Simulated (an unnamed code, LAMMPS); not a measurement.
# Structural relaxation of amorphous Al2O3 at 2.87 g/cm^3 (90 atoms), part 2 of 4

Aim: bring amorphous Al2O3 at 2.87 g/cm^3 (90 atoms) to a nearby minimum of the energy and see what moves.

unnamed code; Kohn-Sham DFT, PBE, PAW (set soft_2), plane waves.

The cell: 36 Al and 54 O. The quench rate of 50 K/ps far exceeds what a furnace or splat quench reaches. The starting topology of bonds comes from the classical model. Only the Γ point is sampled in the main run, in a cell whose shortest periodic width is 10 Å.

So far. Step 3 (Single point at the start): Neighbours are counted within 2.33 Å (O-Al).

## 4. Relaxation

The atoms are relaxed in the fixed cell, aiming at the force tolerance of the input.

input.yaml

```yaml
crystal:
  lattice:
    - [10.2057, 0.0, 0.0]
    - [0.0, 10.2057, 0.0]
    - [0.0, 0.0, 10.2057]
  atoms:
    [... the 90 atom lines of step 3 ...]
kpoints:
  mp_grid: { grid: [1, 1, 1] }
hamiltonian:
  xc: pbe
scf:
  occupations: { method: fermi_dirac, width: 0.025 }
output:
  forces: true
relax:
  f_tol: 0.04
  max_steps: 250
```

On the command line:

```console
$ dft run input.yaml --threads 4 --pin off --max-ram 8192MiB --backend cpu --events-out ev --progress --plain --runs-dir out
```

Numbers of over 12 decimals in the logs are rounded to 6 here.

The log of the run:

```text
[...]
Crystal: 90 atoms, lattice volume = 1062.988 Å³
Basis set: ecut = 420 eV, 20719 PW (Γ), exchange–correlation on 144×144×144 points (8 copies of the dense FFT grid, shifted against one another)
Bands: 306, of which v1, the nominal top of the filled ones, is band 216 counted from 1 (215 counted from 0)
Symmetry: 1 space group operations
[...]
k-points: 1
[...]
SCF iter   1: F=—  HF=-50113.208500 eV  |F-HF|=—  |Δ(HF+E_count)|=         —  Δρ=2.12e-3  dr2=6.20e-2  ethr=1.77e-3  ⟨swp⟩=6.0  Hψ=1372  notcnv=0  defer=37
[...]
SCF iter   6: F=-50113.209203 eV  HF=-50113.209201 eV  |F-HF|=1.47e-6  |Δ(HF+E_count)|=   4.11e-6  Δρ=2.48e-5  dr2=6.53e-6  ethr=9.26e-9  ⟨swp⟩=4.0  Hψ=910  notcnv=0
SCF 1 converged in 6 iterations: F = -50113.209203 eV  dr2 = 6.53e-6
[...]
relax step   1: F+E_penalty+E_count = -50113.20920266 eV  Δ(F+E_penalty+E_count) = +0.000e0 eV  max|allowed force component| = 1.233e0 eV/Å  Δτ_max = 0.0000 Å  (6 SCF iters, dr2 threshold 4.00e-5 eV, accepted)
[...]
relax step   2: F+E_penalty+E_count = -50113.81903761 eV  Δ(F+E_penalty+E_count) = -6.098e-1 eV  max|allowed force component| = 8.282e-1 eV/Å  Δτ_max = 0.0527 Å  (5 SCF iters, dr2 threshold 9.51e-5 eV, accepted)
[...]
relax step   3: F+E_penalty+E_count = -50114.34748297 eV  Δ(F+E_penalty+E_count) = -5.284e-1 eV  max|allowed force component| = 3.142e-1 eV/Å  Δτ_max = 0.1032 Å  (6 SCF iters, dr2 threshold 4.29e-5 eV, accepted)
relax step   4: F+E_penalty+E_count = -50114.54227789 eV  Δ(F+E_penalty+E_count) = -1.948e-1 eV  max|allowed force component| = 9.875e-2 eV/Å  Δτ_max = 0.1905 Å  (7 SCF iters, dr2 threshold 1.42e-5 eV, accepted)
[...]
relax step   5: F+E_penalty+E_count = -50114.55563673 eV  Δ(F+E_penalty+E_count) = -1.336e-2 eV  max|allowed force component| = 3.194e-2 eV/Å  Δτ_max = 0.0913 Å  (8 SCF iters, accepted)
SCF converged after 8 iterations
Free energy (F): -50114.555637 eV
[...]
Internal energy: -50114.555637 eV  (E = F + TS)
E sigma→0 (E₀):  -50114.555637 eV
Fermi energy:    6.114102 eV
[...]
--- Forces (eV/Å), atoms counted from 1 ---
  atom   1  Al    -0.01022490    -0.00522334    -0.00236331
  atom   2  Al     0.00205839    -0.00942571    -0.00157434
  atom   3  Al     0.00381657     0.00050521    -0.00704131
  atom   4  Al     0.00801322    -0.00082093    -0.00190529
  atom   5  Al    -0.00216560     0.00063817    -0.00600638
  atom   6  Al    -0.00101365     0.00575082     0.00005892
  atom   7  Al     0.00026017     0.01480828    -0.00447743
  atom   8  Al    -0.01579060    -0.00926679     0.00101334
  atom   9  Al    -0.00292418     0.00176279    -0.00857014
  atom  10  Al     0.00218159    -0.00129691     0.00306158
  atom  11  Al     0.00556611    -0.01118569    -0.00049255
  atom  12  Al     0.00146275    -0.00588106     0.00606876
  atom  13  Al     0.00102998     0.01538884     0.01453137
  atom  14  Al    -0.00217253    -0.00604138     0.00404526
[...]
atom  89  O     -0.00235322     0.00246078    -0.00586891
  atom  90  O     -0.00449862     0.00049940     0.00391669
  max |Σ_I F_I| component: 1.41e-4 eV/Å
--- Relaxed structure (5 steps of the walk, 5 accepted, 0 SCFs on fresh bases) ---
  F+E_penalty+E_count = -50114.55563673 eV   max|allowed force component| = 3.194e-2 eV/Å
  atoms:
    - { symbol: Al, position: [0.789106, 0.443490, 0.428807] }
    - { symbol: Al, position: [0.453065, 0.739425, 0.551556] }
    - { symbol: Al, position: [0.151183, 0.776216, 0.055266] }
    - { symbol: Al, position: [0.902634, 0.962879, 0.958067] }
[...]
- { symbol: O, position: [0.051488, 0.372281, 0.931302] }
```

The job ended after 36 s (4 threads of Arm Neoverse V1, shared host; peak memory 1.2 GiB).

Relaxation path:

| step | energy less that of the first step (eV) | largest force component (eV/Å) |
| --- | --- | --- |
| 1 | 0.0000 | 1.2333 |
| 2 | -0.6098 | 0.8282 |
| 3 | -1.1383 | 0.3142 |
| 4 | -1.3331 | 0.0987 |
| 5 | -1.3464 | 0.0319 |

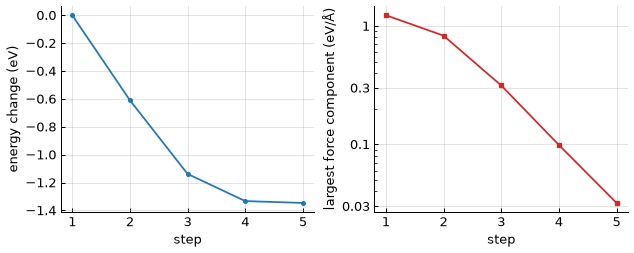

Energy and largest force along the relaxation.

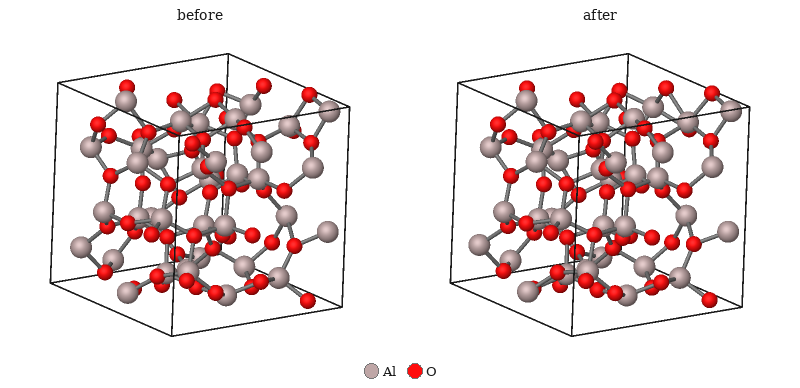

Before and after, at one scale. Bonds to atoms that aren't drawn are left out.

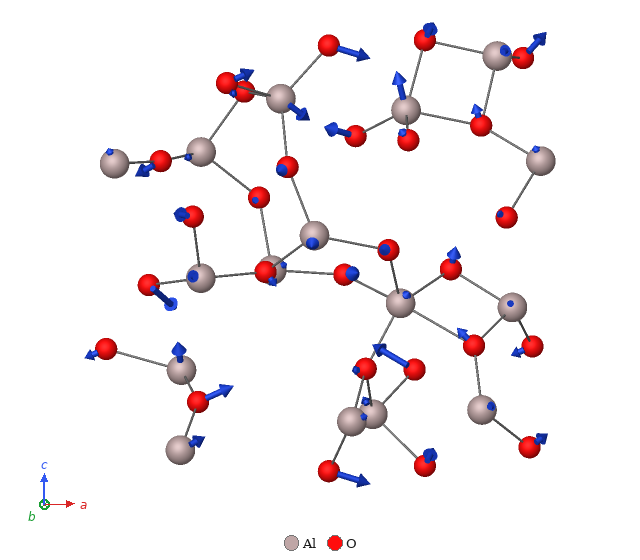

Displacements in the relaxation, exaggerated; the longest in the cell stands for 0.34 Å. Drawn is a slice 4 Å thick, seen along the normal of the ac plane.

The atoms that moved most (Å):

| atom | dx | dy | dz | length |
| --- | --- | --- | --- | --- |
| O53 | 0.165 | 0.252 | -0.151 | 0.337 |
| O81 | -0.210 | 0.163 | 0.118 | 0.290 |
| O55 | -0.168 | -0.143 | 0.059 | 0.228 |
| O45 | 0.206 | 0.002 | -0.065 | 0.216 |
| O83 | -0.032 | 0.111 | -0.166 | 0.203 |
| O44 | 0.168 | -0.052 | 0.081 | 0.194 |
| O86 | 0.175 | 0.041 | 0.072 | 0.194 |
| O71 | 0.120 | 0.095 | 0.117 | 0.193 |

The relaxation changed the energy by -15.0 meV/atom, and atoms moved by 0.11 Å r.m.s., 0.34 Å at most.

## 5. Distances and neighbours after relaxation

Bonds before and after, by the cutoffs listed below:

| pair | bonds before | bonds after | mean before (Å) | mean after (Å) | spread before (Å) | spread after (Å) |
| --- | --- | --- | --- | --- | --- | --- |
| O-Al | 150 | 152 | 1.817 | 1.830 | 0.087 | 0.070 |

Density 2.87 g/cm³, 11.81 Å³ an atom.

Pair distribution functions g(r), in bins of 0.2 Å:

| r (Å) | total | O-O | O-Al | Al-Al |
| --- | --- | --- | --- | --- |
| 1.70 | 1.59 | 0.00 | 3.33 | 0.00 |
| 1.90 | 3.07 | 0.00 | 6.38 | 0.00 |
| 2.10 | 0.10 | 0.00 | 0.20 | 0.00 |
| 2.30 | 0.08 | 0.00 | 0.16 | 0.00 |
| 2.50 | 0.33 | 0.74 | 0.14 | 0.00 |
| 2.70 | 0.93 | 2.13 | 0.12 | 0.69 |
| 2.90 | 1.51 | 3.35 | 0.23 | 1.24 |
| 3.10 | 1.53 | 2.06 | 0.52 | 3.38 |
| 3.30 | 1.08 | 0.96 | 0.75 | 2.35 |
| 3.50 | 0.92 | 0.62 | 1.02 | 1.30 |
| 3.70 | 0.82 | 0.44 | 1.28 | 0.28 |
| 3.90 | 0.98 | 0.48 | 1.49 | 0.60 |
| 4.10 | 0.90 | 0.49 | 1.21 | 0.85 |
| 4.30 | 1.01 | 0.49 | 1.60 | 0.39 |
| 4.50 | 1.12 | 0.79 | 1.39 | 1.11 |
| 4.70 | 1.17 | 1.16 | 1.23 | 0.94 |
| 4.90 | 0.85 | 1.16 | 0.66 | 0.74 |

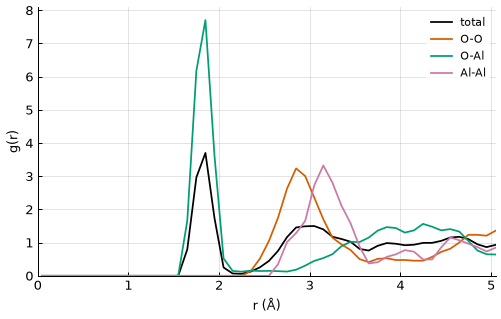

Pair distribution functions, lightly smoothed.

Bonds by pair of elements; cutoffs follow the first minimum of g(r), held within bounds set by covalent radii, and pairs that aren't listed don't count as bonded:

| pair A-B | cutoff (Å) | bonds | mean length (Å) | spread (Å) | shortest (Å) | B about A | A about B |
| --- | --- | --- | --- | --- | --- | --- | --- |
| O-Al | 2.23 | 152 | 1.83 | 0.07 | 1.70 | 2.81 | 4.22 |

How many atoms have how many bonded neighbours:

| element | mean | 2 | 3 | 4 | 5 |
| --- | --- | --- | --- | --- | --- |
| Al | 4.22 | 0 | 0 | 28 | 8 |
| O | 2.81 | 10 | 44 | 0 | 0 |

Bond angles, per cent of each kind in bins of 5°:

| angle (°) | O-Al-O | Al-O-Al |
| --- | --- | --- |
| 75–80 | 1.6 | 0.0 |
| 80–85 | 6.0 | 0.0 |
| 85–90 | 4.4 | 0.0 |
| 90–95 | 8.9 | 7.8 |
| 95–100 | 10.5 | 6.3 |
| 100–105 | 14.5 | 6.3 |
| 105–110 | 13.7 | 7.8 |
| 110–115 | 10.9 | 9.2 |
| 115–120 | 11.3 | 14.8 |
| 120–125 | 7.3 | 14.1 |
| 125–130 | 1.2 | 9.2 |
| 130–135 | 2.4 | 7.0 |
| 135–140 | 1.6 | 5.6 |
| 140–145 | 2.0 | 3.5 |
| 145–150 | 0.4 | 3.5 |
| 150–155 | 0.8 | 2.1 |
| 155–160 | 1.2 | 0.0 |
| 160–165 | 0.4 | 0.7 |
| 165–170 | 0.0 | 2.1 |
| 170–175 | 0.8 | 0.0 |

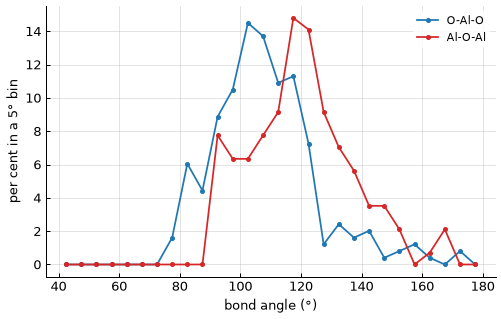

Distributions of the most common bond angles.

Bond angles (no mean is given where the spread exceeds 20°):

| angle | count | mean (°) | spread (°) |
| --- | --- | --- | --- |
| O-Al-O | 248 | 108 | 17.2 |
| Al-O-Al | 142 | 120 | 16.8 |

Oxygen atoms by the number of network formers (Si, P, Ge, B, Al, As, Ga) bound to them:

| network formers bound to O | O atoms | per cent |
| --- | --- | --- |
| 0 | 0 | 0 |
| 1 | 0 | 0 |
| 2 | 10 | 18.5 |
| 3 | 44 | 81.5 |

Network units: each former by its oxygen neighbours and how many of them bridge to another former:

| former | O neighbours | bridging O | atoms |
| --- | --- | --- | --- |
| Al | 4 | 4 | 28 |
| Al | 5 | 5 | 8 |

Bond length by coordination (bonds to H left out):

| element | coordination | atoms | mean bond length (Å) |
| --- | --- | --- | --- |
| Al | 4 | 28 | 1.81 |
| Al | 5 | 8 | 1.89 |
| O | 2 | 10 | 1.73 |
| O | 3 | 44 | 1.85 |

Rings of the network by King's shortest-path rule, up to 12 atoms, one path for each pair of neighbours; H, halogens, alkali and alkaline-earth atoms are left out, and the last column divides by all other atoms, bonded or not:

| ring size (atoms) | rings | per network atom |
| --- | --- | --- |
| 4 | 9 | 0.1 |
| 6 | 33 | 0.367 |
| 8 | 62 | 0.689 |
| 10 | 29 | 0.322 |
| 12 | 1 | 0.011 |

For some of the pairs, g(r) has its first main peak near 2.9 Å (O-O), 1.8 Å (O-Al) and 3.2 Å (Al-Al). Counting bonds as in the table, 78 % of Al atoms have 4 and 81 % of O atoms have 3 bonded neighbours. The O-Al-O angle averages 108° with a spread of 17°. 18 % of the oxygens bridge two formers (Al) and 0 % are non-bridging; 82 % join three. The commonest Al unit has 4 oxygens, 4 of them shared with other formers (28 of 36 atoms). Bonds at O atoms with 2 neighbours average 1.73 Å, against 1.85 Å at those with 3. Rings of 8 atoms are the most common (46 % of those counted); sizes run from 4 to 12, where the search stops.

[end of part 2 of 4]

[Logs are printed without paths, hosts, clocks, repeated set-up lines and the standing remarks that a program may print on its own settings, such as how far it seeks lower states.]

[Hosts, paths, dates, database ids (printed as entryN), source tags and the programs' standing remarks are cut or masked in the printed files.]
